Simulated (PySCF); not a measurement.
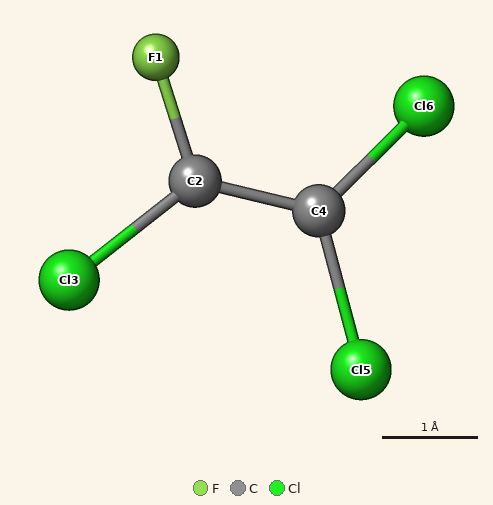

Fig. 1: The input geometry (ball-and-stick view, seen at a tilt; atoms are numbered from 1 in the order of the input).

# NMR shielding calculation of C₂Cl₃F

System: C₂Cl₃F (trichlorofluoroethylene), SMILES FC(Cl)=C(Cl)Cl.
Method: GIAO B3LYP/pcSseg-1 NMR shielding, non-relativistic, gas phase (PySCF 2.14.0).

The geometry comes from this level: GFN2-xTB, MD frame at 3933 fs, 600 K. Figures and captions count atoms from 1; the log counts them from 0 in places.

The input:
```
{"job": {"kind": "nmr", "xc": "B3LYP", "basis": "pcSseg-1", "pop": false}, "charge": 0, "multiplicity": 1}
F     -2.440046     1.090028     1.332679
C     -3.082619    -0.112911     1.485978
Cl    -4.800229     0.199539     1.636624
C     -2.396350    -1.255778     1.728786
Cl    -3.299007    -2.699164     2.036111
Cl    -0.751299    -1.451458     1.279843
```

The first line tells a small driver script what to run in PySCF; the rest is the geometry in Å.

Launch command:
```bash
OMP_NUM_THREADS=1 python <driver script> task.json out
```

What the program printed:
```
coarse grid: 8136 points
cycle   1  E = -1556.4610827183  dE =  8.668e-01  |g| = 6.056e-01  |ddm| = 2.611e+00
cycle   2  E = -1556.2612852624  dE =  1.998e-01  |g| = 1.189e+00  |ddm| = 1.487e+00
cycle   3  E = -1556.5362808861  dE = -2.750e-01  |g| = 3.585e-02  |ddm| = 1.022e+00
cycle   4  E = -1556.5363451411  dE = -6.426e-05  |g| = 2.920e-02  |ddm| = 5.254e-02
cycle   5  E = -1556.5365040743  dE = -1.589e-04  |g| = 1.336e-02  |ddm| = 3.428e-02
cycle   6  E = -1556.5365480088  dE = -4.393e-05  |g| = 1.925e-03  |ddm| = 1.300e-02
cycle   7  E = -1556.5365488209  dE = -8.121e-07  |g| = 5.203e-04  |ddm| = 2.891e-03
final grid: 69264 points
cycle   8  E = -1556.5689955897  dE = -1.044e-05  |g| = 4.864e-03  |ddm| = 1.066e-02
cycle   9  E = -1556.5689870152  dE =  8.575e-06  |g| = 8.502e-03  |ddm| = 9.745e-03
cycle  10  E = -1556.5689997559  dE = -1.274e-05  |g| = 4.887e-04  |ddm| = 6.563e-03
cycle  11  E = -1556.5689998050  dE = -4.908e-08  |g| = 2.213e-04  |ddm| = 8.109e-04
cycle  12  E = -1556.5689998143  dE = -9.274e-09  |g| = 1.093e-04  |ddm| = 2.726e-04
cycle  13  E = -1556.5689998170  dE = -2.713e-09  |g| = 1.716e-05  |ddm| = 9.353e-05
cycle  14  E = -1556.5689998170  dE = -4.775e-11  |g| = 9.061e-06  |ddm| = 2.655e-05
```

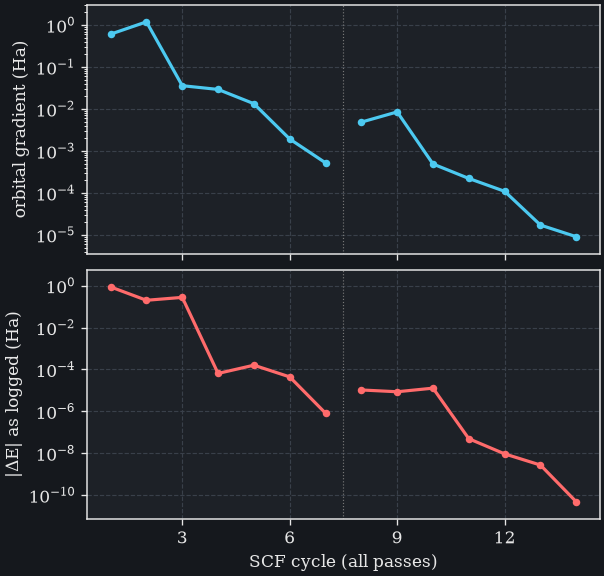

Fig. 2: Convergence of the self-consistent field: orbital gradient and size of the energy change against the SCF cycle. The dotted line marks the change from a coarse to the final integration grid. The first 7 cycles use a coarse grid, the final grid takes over at cycle 8, and the field converges after 14 cycles in all.

```
converged SCF energy = -1556.5689998170

GIAO shielding tensors (ppm)
atom      isotropic    diamagn.    paramagn.     s11        s22        s33       span
  0 F      207.692     478.241    -270.548    144.090    221.523    257.464    113.375
  1 C        4.806     240.307    -235.500    -68.157     34.581     47.995    116.153
  2 Cl     570.830    1142.559    -571.729    386.655    389.501    936.335    549.680
  3 C       46.094     251.523    -205.429    -13.025     70.935     80.373     93.398
  4 Cl     624.513    1142.427    -517.914    422.447    513.796    937.295    514.848
  5 Cl     618.883    1148.111    -529.228    442.437    516.228    897.983    455.545
```

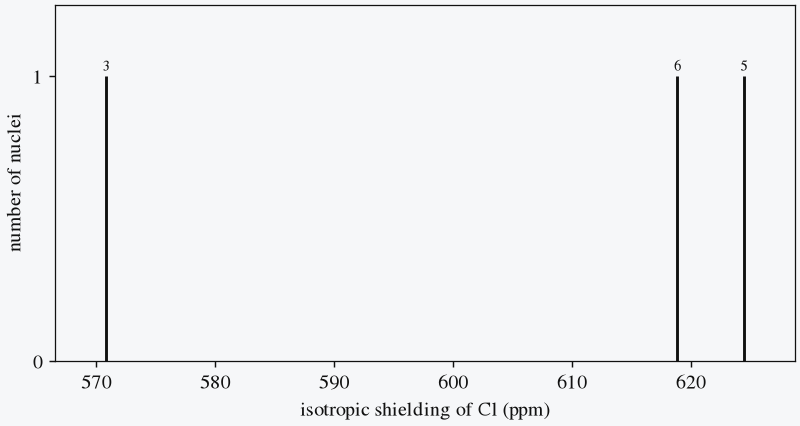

Fig. 3: Isotropic shieldings of the chlorine nuclei in this fixed geometry, labelled by atom number; shielding grows to the right, so chemical shift grows to the left. The least shielded is Cl3 (570.8 ppm), the most shielded Cl5 (624.5 ppm).

Key numbers:

- outcome: converged
- total energy: −1556.569000 hartree
- HOMO: −7.40 eV
- LUMO: −1.62 eV
- dipole moment: 0.54 D
- isotropic shielding, F: 207.7 ppm
- isotropic shielding, C: 4.8 to 46.1 ppm
- isotropic shielding, Cl: 570.8 to 624.5 ppm
- hardware: 1 CPU thread, shared host
- wall time: 7 s
- peak memory: 0.61 GiB

Hardware used: one thread of Arm Neoverse V2. The machine was shared with other jobs.
